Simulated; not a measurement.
# NbSi₂N₄ monolayer: how its atoms lie

NbSi₂N₄ monolayer; a = 2.950 Å in the plane. Cell and atoms were relaxed with PBE with D3(BJ) dispersion.

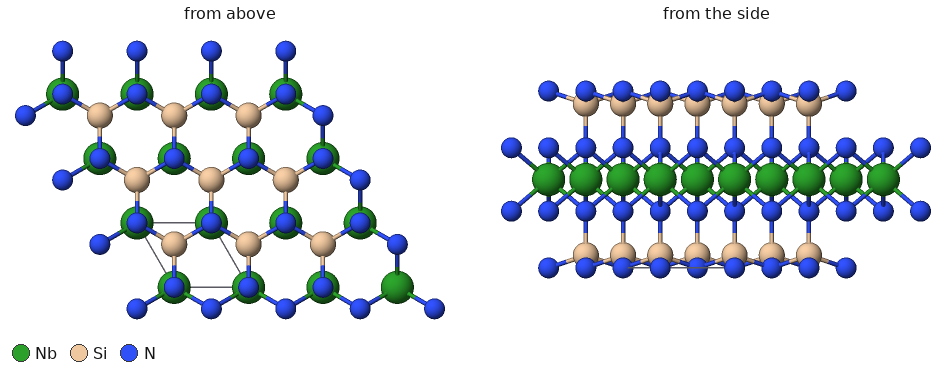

From bottom to top the planes hold N, Si, N, Nb, N, Si, N, and the layer measures 7.02 Å from the lowest to the highest nuclei. Each Nb has six N neighbours, 2.12 Å away, at the corners of a trigonal prism. Around each Si lie four N, at the corners of a tetrahedron, 1.75–1.78 Å away. Seen from above, the lower neighbours of Nb hide right under the upper ones, as in any trigonal prism that stands upright.

Run time: 56 s on 4 threads of Intel Xeon 6975P-C (Granite Rapids), shared host (cell relaxation, PBE-D3(BJ), spin-polarised, NbSi2N4, 7 atoms, k-mesh 12×12×1, cutoff 420 eV).
